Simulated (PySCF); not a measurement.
# C5H9BOS: a tour of settings, part 2 of 2

PySCF 2.14.0. Atoms count from 0. The steps go on from the part before.

## 5. NMR shieldings: PBE0/6-31G*

Job settings and geometry (Å):

```
{"job": {"kind": "nmr", "xc": "PBE0", "basis": "6-31G*", "pop": true, "scf": {"guess": "1e", "max_cycle": 59}}, "charge": 0, "multiplicity": 1}
C     -2.206121     2.315085     0.473742
C     -1.321663     1.568157     0.145565
B     -0.254631     0.572181    -0.282059
O      1.013317     0.979217    -0.319403
C      2.122844     0.181183    -0.669325
C      2.611134    -0.637788     0.519191
S     -0.733538    -1.129170    -0.754479
C     -2.548001    -1.160945    -0.571744
H     -2.963206     2.985434     0.762974
H      2.903378     0.873163    -1.002653
H      1.854542    -0.488541    -1.495978
H      1.842010    -1.343713     0.822881
H      3.506591    -1.187212     0.243312
H      2.837948     0.018226     1.356262
H     -2.792447    -1.837010     0.242088
H     -2.911638    -0.161618    -0.359738
H     -2.967516    -1.534620    -1.500651
```

Method: GIAO PBE0/6-31G* NMR shielding, non-relativistic, gas phase.

Standard output:

```text
final grid: 138552 points
cycle   1  E = -369.2233917774  dE =  2.179e+02  |g| = 1.534e+01  |ddm| = 1.908e+02
cycle   2  E = -527.4114817624  dE = -1.582e+02  |g| = 1.069e+01  |ddm| = 1.921e+02
cycle   3  E = -652.0087490188  dE = -1.246e+02  |g| = 8.037e+00  |ddm| = 3.976e+01
cycle   4  E = -663.5089956898  dE = -1.150e+01  |g| = 7.958e+00  |ddm| = 4.836e+01
cycle   5  E = -678.4701235360  dE = -1.496e+01  |g| = 4.477e+00  |ddm| = 4.888e+01
cycle   6  E = -654.2580075493  dE =  2.421e+01  |g| = 8.576e+00  |ddm| = 5.390e+01
cycle   7  E = -680.4823250595  dE = -2.622e+01  |g| = 4.838e+00  |ddm| = 4.551e+01
cycle   8  E = -686.7055528252  dE = -6.223e+00  |g| = 3.672e+00  |ddm| = 1.228e+01
cycle   9  E = -690.4148122942  dE = -3.709e+00  |g| = 2.886e+00  |ddm| = 3.610e+00
cycle  10  E = -693.5685652774  dE = -3.154e+00  |g| = 6.929e-01  |ddm| = 3.193e+00
cycle  11  E = -693.5717268357  dE = -3.162e-03  |g| = 7.350e-01  |ddm| = 1.325e+00
cycle  12  E = -693.6748485154  dE = -1.031e-01  |g| = 3.371e-01  |ddm| = 7.749e-01
cycle  13  E = -693.7045388359  dE = -2.969e-02  |g| = 8.235e-02  |ddm| = 2.840e-01
cycle  14  E = -693.7065489732  dE = -2.010e-03  |g| = 2.903e-02  |ddm| = 1.268e-01
cycle  15  E = -693.7067502249  dE = -2.013e-04  |g| = 1.267e-02  |ddm| = 4.470e-02
cycle  16  E = -693.7067923513  dE = -4.213e-05  |g| = 2.434e-03  |ddm| = 1.564e-02
cycle  17  E = -693.7067940539  dE = -1.703e-06  |g| = 5.489e-04  |ddm| = 3.581e-03
cycle  18  E = -693.7067941305  dE = -7.656e-08  |g| = 1.625e-04  |ddm| = 7.838e-04
cycle  19  E = -693.7067941383  dE = -7.814e-09  |g| = 4.110e-05  |ddm| = 2.599e-04
cycle  20  E = -693.7067941389  dE = -5.757e-10  |g| = 1.421e-05  |ddm| = 7.800e-05
converged SCF energy = -693.7067941389

GIAO shielding tensors (ppm)
atom      isotropic    diamagn.    paramagn.     s11        s22        s33       span
  0 C      103.540     274.171    -170.631     44.754     45.759    220.106    175.352
  1 C      118.231     252.132    -133.901     31.270     33.394    290.029    258.758
  2 B       78.049     205.125    -127.076     47.952     86.572     99.623     51.671
  3 O      168.550     388.797    -220.247      5.024    152.190    348.437    343.413
  4 C      134.464     240.737    -106.273    103.405    124.074    175.914     72.509
  5 C      179.253     249.344     -70.090    161.049    182.755    193.955     32.906
  6 S      579.342    1060.036    -480.694    419.720    644.322    673.983    254.263
  7 C      179.828     252.788     -72.960    164.707    174.357    200.420     35.713
  8 H       30.009      31.050      -1.042     25.671     26.437     37.918     12.247
  9 H       28.068      28.564      -0.496     23.145     27.898     33.163     10.018
 10 H       27.914      29.281      -1.366     24.027     28.392     31.325      7.298
 11 H       30.642      30.297       0.345     25.301     32.170     34.455      9.155
 12 H       31.595      29.135       2.460     28.000     28.414     38.371     10.371
 13 H       31.101      29.716       1.385     27.654     29.123     36.526      8.872
 14 H       30.133      30.498      -0.365     24.593     27.912     37.893     13.299
 15 H       29.558      30.724      -1.165     23.369     29.810     35.496     12.127
 16 H       30.246      29.752       0.493     24.634     27.808     38.295     13.661
```

Wall time 74 s (1 thread, shared host).

Despite a poor start guess, the SCF converged in 20 cycles.

This run: δ C0 92.8, C1 78.2, C4 61.9, C5 17.1, H9 4.42, H14 2.43 ppm (means over like atoms).

## 6. Shielding tensors: wB97X/pcSseg-1

Settings changed since step 5:

```diff
@@ -1,2 +1,2 @@
-{"job": {"kind": "nmr", "xc": "PBE0", "basis": "6-31G*", "pop": true, "scf": {"guess": "1e", "max_cycle": 59}}, "charge": 0, "multiplicity": 1}
+{"job": {"kind": "nmr", "xc": "wB97X", "basis": "pcSseg-1", "pop": false, "scf": {"aux": "def2-qzvpp-jkfit"}}, "charge": 0, "multiplicity": 1}
 C     -2.206121     2.315085     0.473742
```

Level: GIAO wB97X/pcSseg-1 NMR shielding, non-relativistic, gas phase.

Standard output:

```text
final grid: 138552 points
cycle   1  E = -694.0055313265  dE =  1.237e+00  |g| = 6.493e-01  |ddm| = 3.582e+00
cycle   2  E = -694.0231359547  dE = -1.760e-02  |g| = 6.742e-01  |ddm| = 8.600e-01
cycle   3  E = -694.0989029682  dE = -7.577e-02  |g| = 7.961e-02  |ddm| = 4.396e-01
cycle   4  E = -694.1002796462  dE = -1.377e-03  |g| = 3.094e-02  |ddm| = 1.095e-01
cycle   5  E = -694.1005240699  dE = -2.444e-04  |g| = 7.419e-03  |ddm| = 4.495e-02
cycle   6  E = -694.1005360307  dE = -1.196e-05  |g| = 4.311e-03  |ddm| = 1.036e-02
cycle   7  E = -694.1005405965  dE = -4.566e-06  |g| = 6.943e-04  |ddm| = 4.237e-03
cycle   8  E = -694.1005408528  dE = -2.562e-07  |g| = 2.366e-04  |ddm| = 1.856e-03
cycle   9  E = -694.1005408776  dE = -2.485e-08  |g| = 6.842e-05  |ddm| = 4.475e-04
cycle  10  E = -694.1005408814  dE = -3.741e-09  |g| = 2.326e-05  |ddm| = 1.748e-04
cycle  11  E = -694.1005408819  dE = -5.675e-10  |g| = 1.061e-05  |ddm| = 5.899e-05
converged SCF energy = -694.1005408819

GIAO shielding tensors (ppm)
atom      isotropic    diamagn.    paramagn.     s11        s22        s33       span
  0 C       83.352     262.919    -179.567     13.899     17.247    218.910    205.011
  1 C      101.780     258.364    -156.584      0.932      7.309    297.100    296.168
  2 B       66.846     197.598    -130.752     33.264     74.541     92.734     59.470
  3 O      161.045     395.852    -234.807     -5.814    140.937    348.012    353.826
  4 C      124.857     243.396    -118.539     92.341    112.254    169.977     77.637
  5 C      171.210     248.323     -77.113    151.204    174.968    187.459     36.255
  6 S      568.954    1061.041    -492.087    410.481    624.507    671.874    261.393
  7 C      172.274     249.757     -77.483    155.553    168.177    193.093     37.540
  8 H       29.245      33.247      -4.002     24.533     25.180     38.023     13.490
  9 H       27.559      28.046      -0.487     22.517     27.063     33.097     10.580
 10 H       27.583      30.859      -3.276     23.808     28.037     30.904      7.096
 11 H       30.013      31.713      -1.700     24.525     31.408     34.108      9.583
 12 H       30.925      27.468       3.457     27.034     27.397     38.342     11.309
 13 H       30.427      29.431       0.995     26.811     28.242     36.226      9.415
 14 H       29.451      29.871      -0.420     23.719     27.073     37.561     13.843
 15 H       28.811      30.551      -1.741     22.489     28.700     35.243     12.754
 16 H       29.571      28.796       0.775     23.736     27.027     37.951     14.215
```

Wall time 90 s (1 thread, shared host).

This run: δ C0 106.3, C1 87.8, C4 64.8, C5 18.4, H9 4.24, H8 2.56 ppm (means over like atoms).

## 7. Side by side: electronic excitations

Excitations and ground-state properties, with basis size and wall time:

| run | lowest singlet (eV) | brightest (eV) | f | gap (eV) | α (Å³) | μ (D) | functions | time |
| --- | --- | --- | --- | --- | --- | --- | --- | --- |
| PBE0/def2-SVPD | 5.35 | 5.35 | 0.101 | 6.25 | 14.57 | 0.67 | 242 | 2.4 min |
| PBE0/pcSseg-1 in chloroform | 5.39 | 5.39 | 0.131 | 6.31 | 15.30 | 0.87 | 188 | 71 s |

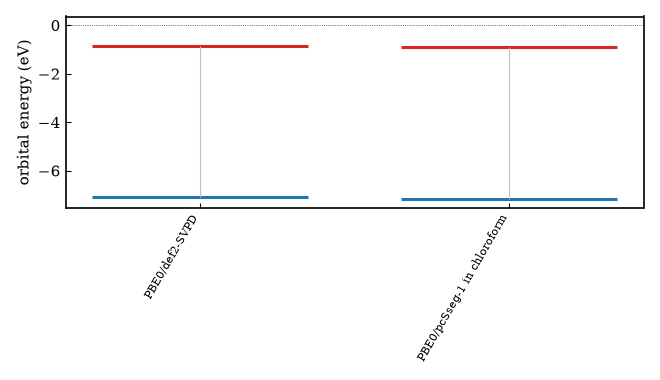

HOMO (blue) and LUMO (red) run by run.

## 8. Comparing the runs: NMR shifts

Shifts (ppm) of some atoms, chosen among heavy atoms and hydrogens apart, means over like atoms, with basis size and wall time:

| run | C0 | C1 | C4 | C7 | H8 | H14 | O3 | functions | time |
| --- | --- | --- | --- | --- | --- | --- | --- | --- | --- |
| PBE0/pcSseg-1 | 105.1 | 88.8 | 66.0 | 19.0 | 2.63 | 2.63 | 192.4 | 188 | 1.7 min |
| PBE0/6-31G* | 92.8 | 78.2 | 61.9 | 16.6 | 2.40 | 2.43 | 157.4 | 134 | 74 s |
| wB97X/pcSseg-1 | 106.3 | 87.8 | 64.8 | 17.3 | 2.56 | 2.53 | 176.4 | 188 | 90 s |

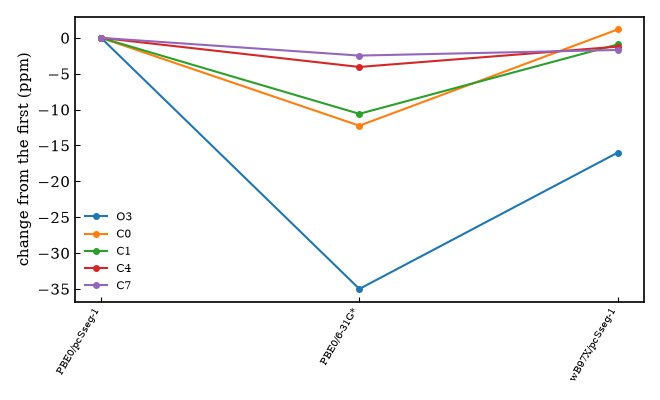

How five of the tabulated atoms move from run to run.

## 9. Results

The summary covers parts 1 to 2.

| quantity | value |
| --- | --- |
| lowest singlet (PBE0/def2-SVPD) | 5.35 eV (232 nm), f = 0.101 |
| lowest triplet | 4.39 eV |
| surface potential, least and greatest | -1.17 V and 1.35 V |
| 13C shifts against TMS (PBE0/pcSseg-1) | 105.1, 88.8, 66.0, 19.0, 18.2 ppm |
| 1H shifts against TMS (PBE0/pcSseg-1, means over atoms taken as alike) | 4.34, 2.63, 2.63, 1.35 ppm |
| 11B shifts against BF3·OEt2 (PBE0/pcSseg-1) | 34.5 ppm |
| 17O shifts against H2O (PBE0/pcSseg-1) | 192.4 ppm |
| 33S shifts against CS2 (PBE0/pcSseg-1) | -30 ppm |
| range of the lowest singlet | 5.35 to 5.39 eV |
| range of the shift of O3 | 157.4 to 192.4 ppm |

Single values in the summary come from the first run of each kind that ended normally (PBE0/def2-SVPD; PBE0/pcSseg-1), which need not be the best level. The first singlet state (HOMO→LUMO 0.93) lies at 5.35 eV and is bright. The lowest triplet lies 0.95 eV below the lowest singlet (triplets in Tamm-Dancoff, singlets in full TDDFT). By nearest atom (PBE0/def2-SVPD), the HOMO sits on S6 69 %; B2 6 % and the LUMO on B2 32 %; C0 22 %. H9, H10 (mean) (hydrogen on an sp3 CH2 bonded to O) lies farthest downfield among hydrogen, at 4.34 ppm; its carbon carries O, an electronegative neighbour. At PBE0/pcSseg-1: Shielding is most anisotropic at O3 (span 373 ppm, paramagnetic term -251 ppm). The lowest singlet runs from 5.35 eV (PBE0/def2-SVPD) to 5.39 eV (PBE0/pcSseg-1 in chloroform), while the orbital gap spans 6.25 to 6.31 eV. The lowest state need not be the same one in every run. The runs solved for a few states only, so the brightest column depends on that window. Among the atoms with a shift in every run: In ppm, O3 moves most: its shift spreads over 35.0 ppm, from 157.4 (PBE0/6-31G*) to 192.4 (PBE0/pcSseg-1).
